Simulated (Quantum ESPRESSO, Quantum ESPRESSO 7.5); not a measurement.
# 1T-HfSSe, 2 layers, AA stacking: a series in the field along the normal

Aim: how the results for 1T-HfSSe, 2 layers, AA stacking change with the field along the normal.

Program: Quantum ESPRESSO 7.5. Level of theory: plane-wave DFT, PBE, GBRV ultrasoft pseudopotentials (geometry by pw.x at PBE-D3(BJ), GBRV ultrasoft). Results are calculated unless marked as measured.

**1. The structure**

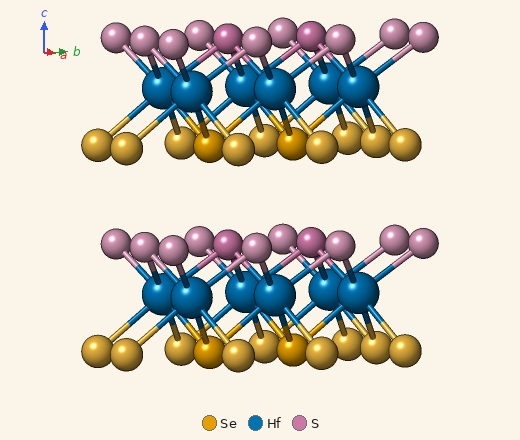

The cell as given, from the side, with the c axis up (selenium orange, hafnium blue, sulfur pink). 1×2×1 cells are drawn. Some periodic images of atoms are drawn too.

The cell holds 6 atoms: 2 Se, 2 Hf and 2 S. Cell: a = 3.700 Å, b = 3.700 Å, c = 26.924 Å, α = 90.0°, β = 90.0°, γ = 120.0°. It derives from HfSSe. Vacuum lies along c.

Set-up: Cell and atoms are relaxed without a field with a D3(BJ) correction and then held. Sawtooth field with dipole correction, 17 Å of vacuum in the starting cell, Fermi-Dirac smearing of 0.002 Ry; bands along a path at each field.

Members -0.05, 0.1, -0.1, 0.2, -0.2, 0.3 and -0.3 took the same steps and show in the table alone.

This sheet is a model structure: its symmetry is held, and its stability is not tested here.

**2. Relaxing cell and ions of the reference**

What the set-up leaves free in this member is relaxed.

Contents of ref.relax.in:

```
&control
  prefix = 'ref.relax'
  outdir = './out'
  pseudo_dir = './pseudo'
  nstep = 80
  forc_conv_thr = 0.0004
  calculation = 'vc-relax'
  etot_conv_thr = 1e-06
/
&system
  ibrav = 0
  nat = 6
  ntyp = 3
  ecutwfc = 50
  ecutrho = 250
  vdw_corr = 'grimme-d3'
  dftd3_version = 4
  occupations = 'smearing'
  smearing = 'fd'
  degauss = 0.004
/
&electrons
  conv_thr = 1e-09
  mixing_beta = 0.4
  electron_maxstep = 120
  mixing_mode = 'plain'
/
&ions
/
&cell
  cell_dofree = '2Dxy'
  press_conv_thr = 0.3
/
ATOMIC_SPECIES
  Se  78.9710  se_pbe_v1.uspp.F.UPF
  Hf  178.4900  hf_pbe_v1.uspp.F.UPF
  S   32.0600  s_pbe_v1.4.uspp.F.UPF
CELL_PARAMETERS angstrom
  3.70000000000000 0.00000000000000 0.00000000000000
  -1.85000000000000 3.20429399400242 0.00000000000000
  0.00000000000000 0.00000000000000 26.92424315035453
ATOMIC_POSITIONS crystal
  Se  0.666666666700 0.333333333300 0.315700610507
  Hf  0.000000000000 0.000000000000 0.382644469421
  S   0.333333333300 0.666666666700 0.440574002728
  Se  0.666666666700 0.333333333300 0.559425997272
  Hf  0.000000000000 0.000000000000 0.626369856186
  S   0.333333333300 0.666666666700 0.684299389493
K_POINTS automatic
  12 12 1 0 0 0
```

Command:

```
> OMP_NUM_THREADS=1 mpirun -n 4 pw.x -nk 4 -in ref.relax.in > ref.relax.out
```

The program printed:

```text
Program PWSCF v.7.5 starts
[citation notice left out]

     Parallel version (MPI & OpenMP), running on       4 processor cores
     Number of MPI processes:                 4
     Threads/MPI process:                     1

     MPI processes distributed on     1 nodes
[...]
Current dimensions of program PWSCF are:
     Max number of different atomic species (ntypx) = 10
     Max number of k-points (npk) =  40000
     Max angular momentum in pseudopotentials (lmaxx) =  4
     Message from routine setup:
     using ibrav=0 with symmetry is DISCOURAGED, use correct ibrav instead

     K-points division:     npool     =       4
     Subspace diagonalization in iterative solution of the eigenvalue problem:
     a serial algorithm will be used

     G-vector sticks info
     --------------------
     sticks:   dense  smooth     PW     G-vecs:    dense   smooth      PW
     Sum         847     673    199               144083   103045   16487

     Using Slab Decomposition

     bravais-lattice index     =            0
     lattice parameter (alat)  =       6.9920  a.u.
     unit-cell volume          =    2154.1413 (a.u.)^3
     number of atoms/cell      =            6
     number of atomic types    =            3
     number of electrons       =        48.00
     number of Kohn-Sham states=           29
     kinetic-energy cutoff     =      50.0000  Ry
     charge density cutoff     =     250.0000  Ry
     scf convergence threshold =      1.0E-09
     mixing beta               =       0.4000
     number of iterations used =            8  plain     mixing
     energy convergence thresh.=      1.0E-06
     force convergence thresh. =      4.0E-04
     press convergence thresh. =      3.0E-01
     Exchange-correlation=  SLA  PW   PBX  PBC
                           (   1   4   3   4   0   0   0)
     nstep                     =           80

     celldm(1)=   6.991987  celldm(2)=   0.000000  celldm(3)=   0.000000
     celldm(4)=   0.000000  celldm(5)=   0.000000  celldm(6)=   0.000000

     crystal axes: (cart. coord. in units of alat)
               a(1) = (   1.000000   0.000000   0.000000 )
               a(2) = (  -0.500000   0.866025   0.000000 )
               a(3) = (   0.000000   0.000000   7.276822 )

     reciprocal axes: (cart. coord. in units 2 pi/alat)
               b(1) = (  1.000000  0.577350 -0.000000 )
               b(2) = (  0.000000  1.154701  0.000000 )
               b(3) = (  0.000000 -0.000000  0.137423 )

     PseudoPot. # 1 for Se read from file:
     ./pseudo/se_pbe_v1.uspp.F.UPF
     Pseudo is Ultrasoft + core correction, Zval =  6.0
     Generated by new atomic code, or converted to UPF format
     Using radial grid of  877 points,  6 beta functions with:
                l(1) =   0
                l(2) =   0
                l(3) =   1
                l(4) =   1
                l(5) =   2
                l(6) =   2
     Q(r) pseudized with  8 coefficients,  rinner =    1.300   1.300   1.300
                                                       1.300   1.300

     PseudoPot. # 2 for Hf read from file:
     ./pseudo/hf_pbe_v1.uspp.F.UPF
     Pseudo is Ultrasoft + core correction, Zval = 12.0
     Generated by new atomic code, or converted to UPF format
     Using radial grid of  921 points,  8 beta functions with:
                l(1) =   0
                l(2) =   0
                l(3) =   0
                l(4) =   1
                l(5) =   1
                l(6) =   2
                l(7) =   2
                l(8) =   3
     Q(r) pseudized with  6 coefficients,  rinner =    1.200   1.200   1.200
                                                       1.200   1.200   1.200
                                                       1.200

     PseudoPot. # 3 for S  read from file:
     ./pseudo/s_pbe_v1.4.uspp.F.UPF
     Pseudo is Ultrasoft + core correction, Zval =  6.0
     Generated by new atomic code, or converted to UPF format
     Using radial grid of  907 points,  6 beta functions with:
                l(1) =   0
                l(2) =   0
                l(3) =   1
                l(4) =   1
                l(5) =   2
                l(6) =   2
     Q(r) pseudized with  8 coefficients,  rinner =    1.300   1.300   1.300
                                                       1.300   1.300

     atomic species   valence    mass     pseudopotential
     Se                6.00    78.97100     Se( 1.00)
     Hf               12.00   178.49000     Hf( 1.00)
     S                 6.00    32.06000     S ( 1.00)

      6 Sym. Ops. (no inversion) found

   Cartesian axes

     site n.     atom                  positions (alat units)
         1        Se     tau(   1) = (   0.5000000   0.2886751   2.2972973  )
         2        Hf     tau(   2) = (   0.0000000   0.0000000   2.7844359  )
         3        S      tau(   3) = (  -0.0000000   0.5773503   3.2059788  )
         4        Se     tau(   4) = (   0.5000000   0.2886751   4.0708437  )
         5        Hf     tau(   5) = (   0.0000000   0.0000000   4.5579822  )
         6        S      tau(   6) = (  -0.0000000   0.5773503   4.9795252  )

     --------------------------------------------
     DFT-D3 Dispersion Correction (3-body terms):
     --------------------------------------------
       Reference C6 values for interpolation:

         atom   Coordination number   C6
         S          0.000           268.01
         S          0.995           261.99
         S          1.990           251.62
         Se         0.000           427.35
         Se         0.990           427.57
         Se         1.981           421.05
         Hf         0.000          2882.48
         Hf         1.925          1560.77
         Hf         3.884           841.95

       Values used:

         atom   Coordination number  R0_AB[au]  C6      C8
         Se         3.116            3.332    421.05  29958.36
         Hf         8.515            4.011    841.95 170130.07
         S          3.090            3.128    251.62  12327.26
         Se         3.171            3.332    421.05  29958.36
         Hf         8.510            4.011    841.95 170130.07
         S          3.040            3.128    251.62  12327.26

         Molecular C6 ( Ry / a.u.^6 ) =     17076.27

     number of k points=    19  Fermi-Dirac smearing, width (Ry)=  0.0040
                       cart. coord. in units 2pi/alat
        k(    1) = (   0.0000000   0.0000000   0.0000000), wk =   0.0138889
        k(    2) = (   0.0000000   0.0962250   0.0000000), wk =   0.0833333
        k(    3) = (   0.0000000   0.1924501   0.0000000), wk =   0.0833333
[...]
Self-consistent Calculation

     iteration #  1     ecut=    50.00 Ry     beta= 0.40
     Davidson diagonalization with overlap
     ethr =  1.00E-06,  avg # of iterations = 10.4

     negative rho (up, down):  2.339E-01 0.000E+00

     total cpu time spent up to now is      194.2 secs

     total energy              =    -454.08555474 Ry
     estimated scf accuracy    <       0.00365576 Ry

[...]
iteration # 13     ecut=    50.00 Ry     beta= 0.40
[...]
negative rho (up, down):  2.339E-01 0.000E+00

[...]
End of self-consistent calculation

[...]
the Fermi energy is     0.6512 ev

!    total energy              =    -454.08693046 Ry
     estimated scf accuracy    <          5.9E-10 Ry
     smearing contrib. (-TS)   =      -0.00005755 Ry
     internal energy E=F+TS    =    -454.08687290 Ry

     The total energy is F=E-TS. E is the sum of the following terms:
     one-electron contribution =   -1892.70498558 Ry
     hartree contribution      =     949.31802019 Ry
     xc contribution           =    -227.64967088 Ry
     ewald contribution        =     717.06910763 Ry
     DFT-D3 Dispersion         =      -0.11934427 Ry

     convergence has been achieved in  13 iterations

     negative rho (up, down):  2.339E-01 0.000E+00

     Forces acting on atoms (cartesian axes, Ry/au):

     atom    1 type  1   force =     0.00000000    0.00000000    0.03646118
     atom    2 type  2   force =     0.00000000    0.00000000    0.00057049
     atom    3 type  3   force =     0.00000000    0.00000000   -0.03276747
     atom    4 type  1   force =     0.00000000    0.00000000    0.03364014
     atom    5 type  2   force =     0.00000000    0.00000000   -0.00250007
     atom    6 type  3   force =     0.00000000    0.00000000   -0.03540426

     Total force =     0.069245     Total SCF correction =     0.000055

     Computing stress (Cartesian axis) and pressure

     negative rho (up, down):  2.339E-01 0.000E+00
          total   stress  (Ry/bohr**3)                   (kbar)     P=      -18.73
  -0.00008134  -0.00000000   0.00000000          -11.97       -0.00        0.00
   0.00000000  -0.00008134   0.00000000            0.00      -11.97        0.00
   0.00000000   0.00000000  -0.00021932            0.00        0.00      -32.26

     Energy error            =      1.6E-02 Ry
     Gradient error          =      3.6E-02 Ry/Bohr
     Cell gradient error     =      1.2E+01 kbar

     number of scf cycles    =   3
     number of bfgs steps    =   2

     enthalpy           old  =    -454.0712125224 Ry
     enthalpy           new  =    -454.0869304576 Ry

     CASE: enthalpy          _new < enthalpy          _old

     new trust radius        =       0.1171778562 bohr
     new conv_thr            =       0.0000000009 Ry

     new unit-cell volume =   2081.12080 a.u.^3 (   308.39029 Ang^3 )
     density =      3.11787 g/cm^3

CELL_PARAMETERS (angstrom)
   3.636748568  -0.000000000   0.000000000
  -1.818374284   3.149516647   0.000000000
   0.000000000   0.000000000  26.924243150

ATOMIC_POSITIONS (crystal)
Se               0.6666666667        0.3333333333        0.3209348128
Hf               0.0000000000        0.0000000000        0.3826087182
S                0.3333333333        0.6666666667        0.4357963865
Se               0.6666666667        0.3333333333        0.5643818206
Hf               0.0000000000        0.0000000000        0.6260317514
S                0.3333333333        0.6666666667        0.6792608361

[...]
NEW-OLD atomic charge density approx. for the potential
     New effective cutoffs (rho, wfc):  258.65   51.74

     Check: negative core charge=   -0.000004

     negative rho (up, down):  2.342E-01 0.000E+00

     total cpu time spent up to now is      258.8 secs

     per-process dynamical memory:   203.7 Mb

[...]
!    total energy              =    -454.09663718 Ry
[...]
Total force =     0.010149     Total SCF correction =     0.000033
[...]
number of bfgs steps    =   3
[...]
new trust radius        =       0.0138108949 bohr
[...]
!    total energy              =    -454.09686790 Ry
[...]
Total force =     0.005796     Total SCF correction =     0.000033
[...]
number of bfgs steps    =   4
[...]
new trust radius        =       0.0151919844 bohr
[...]
!    total energy              =    -454.09715451 Ry
[...]
Total force =     0.003849     Total SCF correction =     0.000031
[...]
number of bfgs steps    =   5
[...]
new trust radius        =       0.0227879766 bohr
[...]
!    total energy              =    -454.09988836 Ry
[...]
Total force =     0.019332     Total SCF correction =     0.000046
[...]
number of bfgs steps    =  18
[...]
new trust radius        =       0.1258280517 bohr
[...]
Self-consistent Calculation

     iteration #  1     ecut=    50.00 Ry     beta= 0.40
     Davidson diagonalization with overlap
     c_bands:  1 eigenvalues not converged
     c_bands:  1 eigenvalues not converged
     ethr =  1.00E-06,  avg # of iterations = 13.8

     negative rho (up, down):  2.319E-01 0.000E+00

     total cpu time spent up to now is     1420.8 secs

     total energy              =    -453.92068734 Ry
     estimated scf accuracy    <       0.35638908 Ry

[...]
iteration # 15     ecut=    50.00 Ry     beta= 0.40
[...]
negative rho (up, down):  2.327E-01 0.000E+00

[...]
End of self-consistent calculation

          k = 0.0000 0.0000 0.0000 ( 12841 PWs)   bands (ev):

   -62.2377 -62.1763 -30.8765 -30.8162 -30.7943 -30.7943 -30.7325 -30.7325
   -13.1085 -12.9372 -11.9443 -11.7135  -4.5877  -3.9507  -2.5940  -2.5940
    -2.5110  -2.5110  -1.4877  -0.4583   0.1285   0.1285   0.2267   0.2267
     1.8251   1.8251   1.8920   1.8920   2.3346

          k = 0.0000 0.0966 0.0000 ( 12807 PWs)   bands (ev):

   -62.2374 -62.1760 -30.8743 -30.8140 -30.8052 -30.7968 -30.7434 -30.7349
   -13.0346 -12.8637 -11.9361 -11.7137  -4.4984  -3.8797  -2.8219  -2.6880
    -2.5638  -2.4777  -1.2451  -0.5338  -0.3541  -0.2712  -0.0948   0.0147
     1.8400   1.9081   2.0850   2.1518   2.5112

          k = 0.0000 0.1932 0.0000 ( 12829 PWs)   bands (ev):

   -62.2365 -62.1750 -30.8685 -30.8348 -30.8082 -30.8035 -30.7730 -30.7416
   -12.8264 -12.6574 -11.9118 -11.7138  -4.2553  -3.7151  -3.2102  -2.9682
    -2.4953  -2.3998  -1.5475  -1.4365  -0.8361  -0.4886  -0.3708  -0.3066
     1.6499   1.7171   2.5856   2.6490   2.8461

          k = 0.0000 0.2899 0.0000 ( 12844 PWs)   bands (ev):

   -62.2352 -62.1738 -30.8756 -30.8597 -30.8138 -30.8127 -30.7994 -30.7508
   -12.5272 -12.3637 -11.8700 -11.7085  -4.0186  -3.6866  -3.4271  -3.1701
    -2.4902  -2.4445  -2.3355  -2.2184  -0.8847  -0.7969  -0.6767  -0.4996
     1.3568   1.4346   3.0377   3.1153   3.1622

          k = 0.0000 0.3865 0.0000 ( 12862 PWs)   bands (ev):

   -62.2339 -62.1725 -30.9150 -30.8533 -30.8519 -30.8218 -30.7916 -30.7599
   -12.2263 -12.0765 -11.7917 -11.6722  -4.2633  -4.0329  -3.5526  -3.1592
    -2.8376  -2.4560  -2.3347  -2.3148  -1.2857  -0.9518  -0.8244  -0.8142
     1.1047   1.2037   3.3907   3.4729   3.4937

          k = 0.0000 0.4831 0.0000 ( 12872 PWs)   bands (ev):

   -62.2330 -62.1716 -30.9439 -30.8821 -30.8460 -30.8285 -30.7856 -30.7666
   -12.0517 -11.9305 -11.6518 -11.5634  -4.7049  -4.5689  -3.5072  -3.1200
    -2.5805  -2.5042  -2.3754  -2.2797  -1.6338  -1.0755  -0.9978  -0.8561
     0.9632   1.0645   3.6575   3.7258   3.7820

[...]
-3.0668  -3.0184  -2.2537  -2.2163  -2.1084  -1.9182
[key lines of the parts left out:]
total energy              =    -454.10019698 Ry
the Fermi energy is     0.5447 ev
convergence has been achieved in  14 iterations
```

Run time: 31 min. Hardware: 4 MPI ranks of Arm Neoverse V1, shared host; peak memory 1.7 GiB; 2.1 h of CPU time.

The steps of the relaxation (22 of 25):

| step | energy less that of the first step (eV) | largest force (eV/Å) | volume (Å³) |
| --- | --- | --- | --- |
| 1 | 0.0000 | 1.8259 | 319.21 |
| 2 | -0.2779 | 1.4209 | 316.00 |
| 3 | -0.4918 | 0.9375 | 312.71 |
| 4 | -0.6238 | 0.1705 | 308.39 |
| 6 | -0.6309 | 0.0500 | 309.47 |
| 7 | -0.6357 | 0.0708 | 311.01 |
| 8 | -0.6397 | 0.0906 | 313.34 |
| 9 | -0.6408 | 0.0747 | 314.75 |
| 10 | -0.6411 | 0.0560 | 315.08 |
| 11 | -0.6415 | 0.0426 | 315.25 |
| 12 | -0.6422 | 0.0596 | 315.40 |
| 14 | -0.6445 | 0.1052 | 315.71 |
| 15 | -0.6466 | 0.1335 | 315.89 |
| 16 | -0.6497 | 0.1654 | 316.07 |
| 17 | -0.6542 | 0.1997 | 316.26 |
| 18 | -0.6607 | 0.2410 | 316.51 |
| 19 | -0.6681 | 0.2820 | 316.75 |
| 20 | -0.6723 | 0.3022 | 316.63 |
| 22 | -0.6827 | 0.0207 | 314.60 |
| 23 | -0.6827 | 0.0094 | 314.59 |
| 24 | -0.6827 | 0.0019 | 314.60 |
| 25 | -0.6842 | 0.0015 | 314.60 |

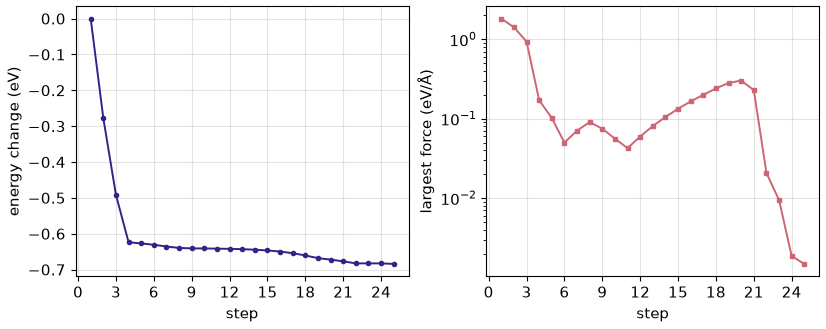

Energy and largest force along the relaxation.

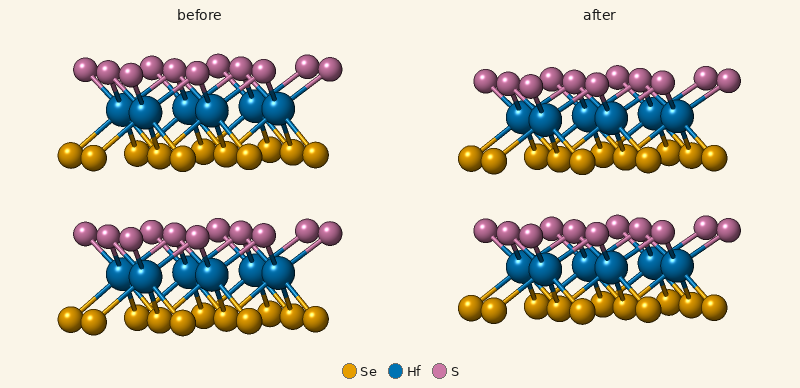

The structure before and after the relaxation, drawn at the same scale.

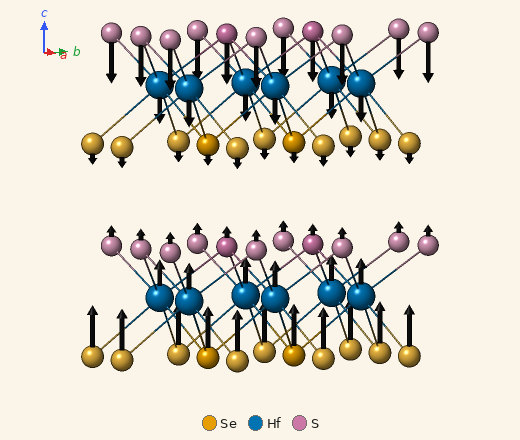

Displacements in the relaxation, exaggerated, measured against the changing cell; the longest in the cell stands for 0.46 Å. 1×2×1 cells are drawn. Some periodic images of atoms are drawn too.

| cell as run | before | after | change |
| --- | --- | --- | --- |
| a (Å) | 3.700 | 3.673 | -0.7 % |
| b (Å) | 3.700 | 3.673 | -0.7 % |

The atoms that moved most (Å, along periodic axes as changes of fractional coordinates times the final cell, across vacuum about the mean position):

| atom | dx | dy | dz | length |
| --- | --- | --- | --- | --- |
| Se1 | 0.000 | 0.000 | 0.459 | 0.459 |
| S6 | 0.000 | 0.000 | -0.456 | 0.456 |
| Hf5 | 0.000 | 0.000 | -0.298 | 0.298 |
| Hf2 | 0.000 | 0.000 | 0.291 | 0.291 |
| S3 | 0.000 | 0.000 | 0.129 | 0.129 |
| Se4 | 0.000 | 0.000 | -0.125 | 0.125 |

Final coordinates:

```cif
data_structure
_symmetry_space_group_name_H-M 'P 1'
_symmetry_Int_Tables_number 1
_cell_length_a 3.6732
_cell_length_b 3.6732
_cell_length_c 26.9242
_cell_angle_alpha 90.000
_cell_angle_beta 90.000
_cell_angle_gamma 120.000
_cell_volume 314.60
loop_
_atom_site_label
_atom_site_type_symbol
_atom_site_fract_x
_atom_site_fract_y
_atom_site_fract_z
_atom_site_occupancy
Se1 Se 0.66667 0.33333 0.33276 1
Hf2 Hf 0.00000 0.00000 0.39344 1
S3 S 0.33333 0.66667 0.44537 1
Se4 Se 0.66667 0.33333 0.55477 1
Hf5 Hf 0.00000 0.00000 0.61532 1
S6 S 0.33333 0.66667 0.66735 1
```

 The last row is no step: it is a fresh SCF in the final cell with a new plane-wave basis, -1 meV from the row before.

This step gave:

* free energy: -6178.3598 eV
* Fermi energy: 0.61 eV

(Part 1 of 4 ends here.)

[Logs are printed without paths, hosts, clocks, repeated set-up lines and the standing remarks that a program may print on its own settings, such as how far it seeks lower states.]

[Hosts, paths, dates, database ids (printed as entryN), source tags and the programs' standing remarks are cut or masked in the printed files.]

[Maps of the electrostatic potential energy from the unnamed code leave out the sawtooth potential of an applied field or a dipole correction, so their vacuum need not be flat; planar profiles and work functions include it.]
